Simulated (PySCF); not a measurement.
**C₆H₁₃NO₂Si (SMILES C=C(O[SiH2]O)N1CCCC1): density, localisation and related maps**

```xyz
23

C     1.1388   -1.3361   -1.3917
C     0.7785   -0.3972   -0.5140
O     1.6642    0.3838    0.1493
Si    3.2890    0.4750    0.1059
O     3.6574    1.6032    1.2074
N    -0.5197   -0.0761   -0.2009
C    -1.6203   -0.9820   -0.4607
C    -2.6732   -0.6220    0.5897
C    -2.3591    0.8395    0.9005
C    -0.8352    0.8618    0.8575
H     0.4164   -1.9184   -1.9265
H     2.1760   -1.5136   -1.5942
H     3.9358   -0.7281    0.6075
H     3.7258    0.8753   -1.2313
H     3.1001    2.3678    1.3271
H    -2.0036   -0.8175   -1.4760
H    -1.2978   -2.0251   -0.3821
H    -2.5330   -1.2287    1.4852
H    -3.6880   -0.7694    0.2257
H    -2.7523    1.1636    1.8616
H    -2.7622    1.4821    0.1173
H    -0.4095    0.5394    1.8191
H    -0.4328    1.8498    0.6199
```

Geometry: GFN2-xTB.

All numbers below come from PBE0/pcSseg-1, SCF density, gas phase, non-relativistic (PySCF).

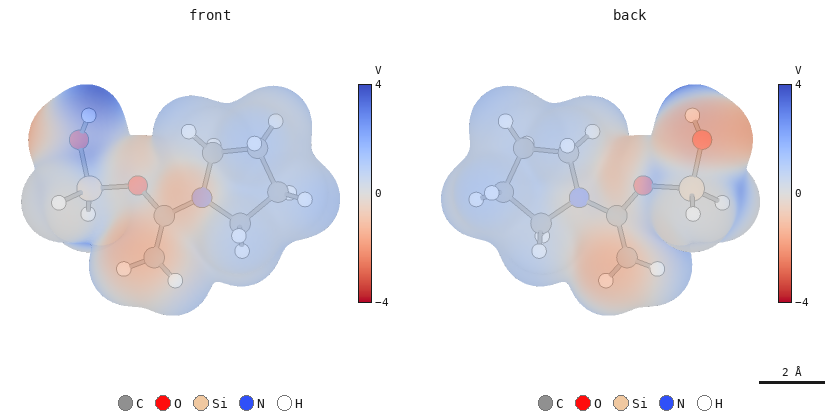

Figure 1. The molecular electrostatic potential painted on the density surface at 0.004 e/bohr³, seen from the front and from behind; the colour scale runs from red (negative) to blue (positive).

Which sites attract a positive test charge, and which a negative one?

Answer. A positive charge is drawn to the negative regions and a negative charge to the positive ones. The most negative region (about −1.7 V, or −39 kcal/mol for a unit charge) lies over O5, the most positive (about +3.1 V, or +71 kcal/mol for a unit charge) over H15. O5 is a likely acceptor of a hydrogen bond.

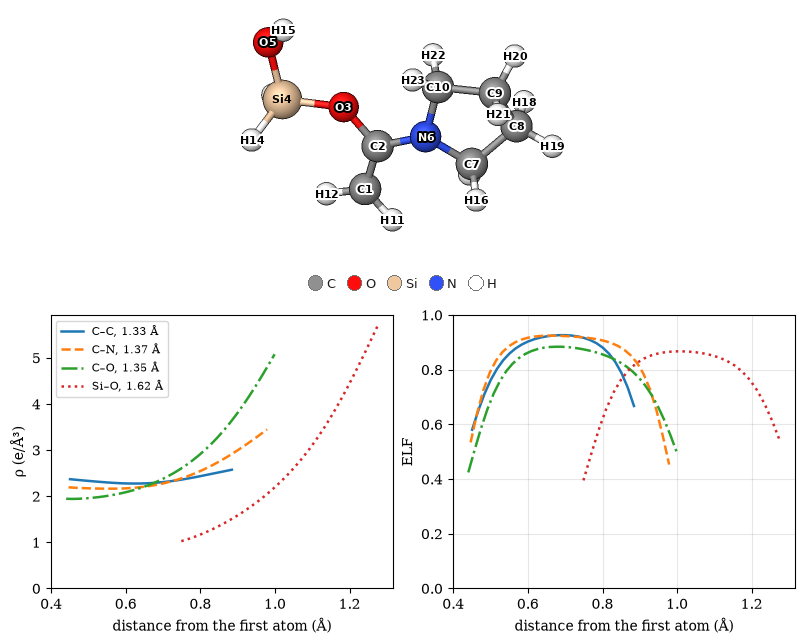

Figure 2. Total electron density and electron localisation function along straight lines between neighbouring atoms. The curves leave out the atomic cores. The structure is drawn too.

Compare the contacts.

Answer. C–C (1.33 Å): ρ is about 2.3 e/Å³ halfway; the ELF peaks at about 0.95 between the atoms: a short, multiple covalent bond.
C–N (1.37 Å): ρ at the midpoint is about 2.3 e/Å³; the ELF peaks at about 0.90 between the atoms (a covalent bond).
C–O (1.35 Å): the density is about 2.3 e/Å³ at the midpoint, with its minimum of 1.9 e/Å³ about 0.5 Å from C; the ELF peaks at about 0.90 between the atoms (a shared but strongly polarised pair).
Si–O (1.62 Å): ρ at the midpoint is about 1.2 e/Å³; the ELF peaks at about 0.85 between the atoms (a short, strongly polar bond).

Timing: the PBE0/pcSseg-1 NMR shielding run behind this (23 atoms in its input) took 2.9 min of wall time on one thread of Intel Xeon at 2.5 GHz, with a peak memory of 1.1 GiB. The host was shared with other jobs, which can slow a run.
